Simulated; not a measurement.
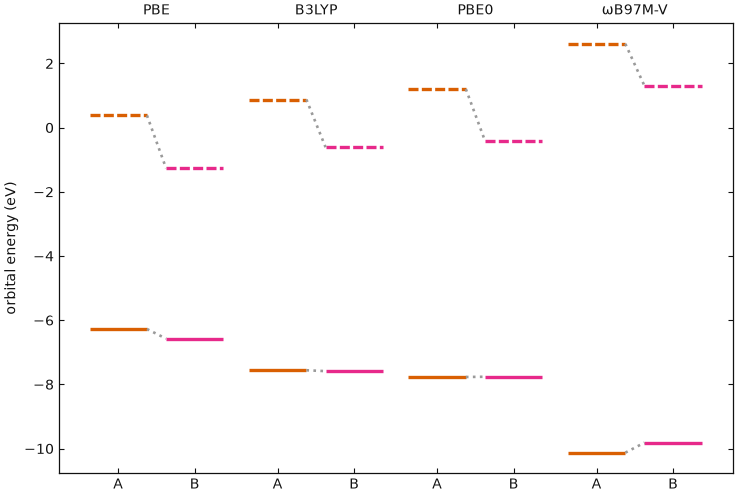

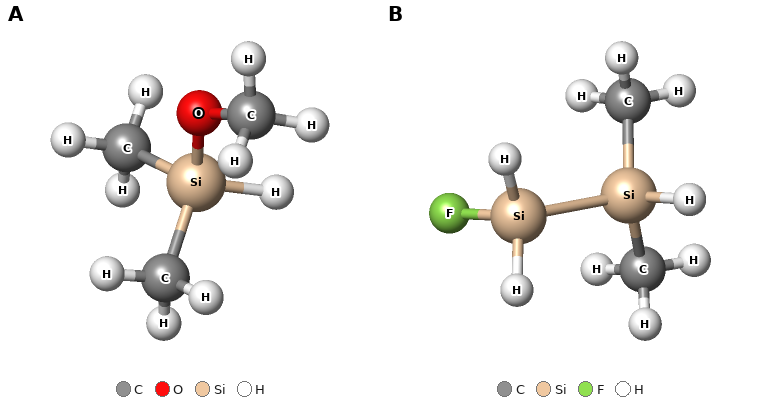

One change: A, C₃H₁₀OSi (SMILES CO[SiH](C)C), becomes B, C₂H₉FSi₂ (SMILES C[SiH](C)[SiH2]F). CH₃O (bound through O) on Si is replaced by SiH₂F (bound through Si). HOMO (solid) and LUMO (dashed) computed in def2-TZVPP at PBE0-D4/def2-TZVP geometries, both minima by their frequencies, gas phase. Empty levels above zero depend strongly on the basis.

Question: What does the change do to HOMO and LUMO?

Answer: PBE: the HOMO falls by 0.30 eV, the LUMO falls by 1.65 eV, and the separation goes from 6.66 to 5.31 eV. B3LYP: the HOMO falls by 0.03 eV, the LUMO falls by 1.49 eV, and the separation goes from 8.44 to 6.98 eV. PBE0: the HOMO hardly moves, the LUMO falls by 1.61 eV, and the separation goes from 8.97 to 7.35 eV. ωB97M-V: the HOMO rises by 0.31 eV, the LUMO falls by 1.31 eV, and the separation goes from 12.74 to 11.12 eV.

Question: Do the functionals agree on the effect?

Answer: Not on every direction; the HOMO shift lies between −0.30 and 0.31 eV and the LUMO shift between −1.65 and −1.31 eV, while the separations themselves differ by up to 6.1 eV between functionals.

Known limits of this run: one conformer of each flexible molecule.
